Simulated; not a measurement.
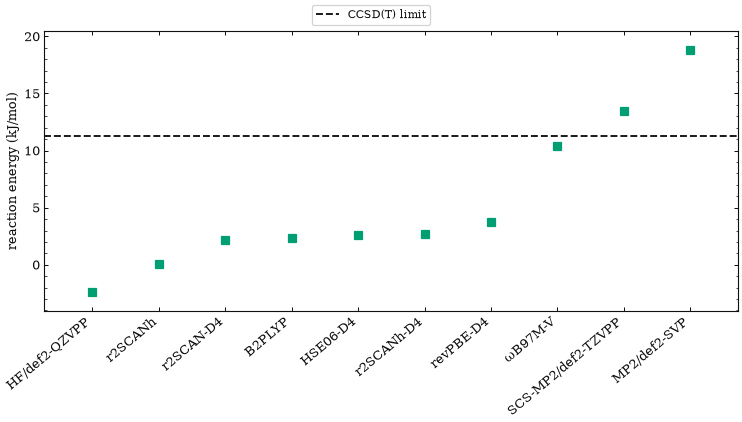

Electronic reaction energy of Si₃NH₆Br ([SiH3]N([SiH3])[Si]Br) [singlet] + H₂S (S) → SiHSBr (S[Si]Br) [singlet] + Si₂NH₇ ([SiH3]N[SiH3]) (SMILES in brackets) at several levels (functionals in def2-TZVPP unless a basis is named), isolated molecules at PBE0-D4 triple-zeta geometries, minima by their frequencies, no zero-point or thermal terms. The line is frozen-core CCSD(T) at the basis limit (MP2 extrapolated from triple and quadruple zeta, plus CCSD(T) less MP2 in a smaller set). B2PLYP holds a correlation term that converges slowly with the basis, so part of the distance to the limit is basis error. No dispersion term is added to r2SCANh and B2PLYP. The distance of SCS-MP2/def2-TZVPP and MP2/def2-SVP to the limit includes basis error.

Question: Which level comes closest to the line (CCSD(T) limit), and which misses most?

Answer: Closest ωB97M-V (10.4 kJ/mol), against 11.3 kJ/mol; farthest HF/def2-QZVPP (−2.4 kJ/mol).

Question: Give the values.

Answer:
```csv
level,kJ/mol,less CCSD(T) limit
HF/def2-QZVPP,−2.4,−13.7
r2SCANh,0.0,−11.2
r2SCAN-D4,2.2,−9.1
B2PLYP,2.3,−8.9
HSE06-D4,2.6,−8.7
r2SCANh-D4,2.7,−8.6
revPBE-D4,3.7,−7.6
ωB97M-V,10.4,−0.8
SCS-MP2/def2-TZVPP,13.5,2.2
MP2/def2-SVP,18.8,7.5
CCSD(T) limit,11.3,0.0
```

Caveats: no scalar relativity up to krypton; outer-core shells are correlated without core-valence functions, which makes the correlated values less sure; one conformer of each flexible molecule.
